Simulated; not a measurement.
```xyz
7

C    -2.7087   -1.4364   -0.3409
Br   -2.1771   -0.2310    2.6915
Ge   -1.9527    0.2828    0.3568
Zn    0.5382   -0.3238    0.2558
H    -2.3596   -2.3307    0.1956
H    -2.5132   -1.5475   -1.4201
H    -3.8019   -1.3708   -0.1961
```

Geometry: r2SCAN-D4/def2-SVP.

Computed with isolated molecule in a Gaussian basis; Kohn-Sham density functional theory, functional PBE0.

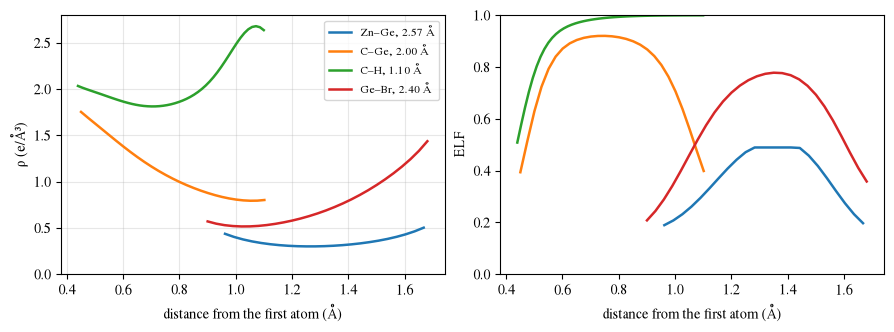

CH$_{3}$BrGeZn. Total electron density and ELF along straight lines between neighbouring atoms. The curves leave out the atomic cores.

What can be read from the curves?

Answer. Zn–Ge (2.57 Å): the density is about 0.3 e/Å³ at the midpoint; the ELF is about 0.50 at the midpoint.
C–Ge (2.00 Å): ρ is about 0.81 e/Å³ halfway; the ELF peaks at about 0.90 in the valence shell of C, 0.8 Å from its nucleus, and is about 0.70 at the midpoint.
C–H (1.10 Å): the density is about 1.9 e/Å³ at the midpoint; the ELF climbs to about 1 towards the hydrogen, as it does in any bond to H (a covalent bond by its length).
Ge–Br (2.40 Å): ρ is about 0.58 e/Å³ halfway, with its minimum of 0.52 e/Å³ about 1.0 Å from Ge; the ELF peaks at about 0.80 in the valence shell of Br, 1.1 Å from its nucleus, and is about 0.70 at the midpoint.

Time and hardware: the run behind this (7 atoms in its input) took 16 s of wall time on 2 threads of Intel Xeon at 2.7 GHz. The command was `dft run input.yaml --threads 2 --pin off --max-ram 4350MiB --events-out events.jsonl --progress --plain --runs-dir runs`. The host was shared with other jobs. The program was a development build.
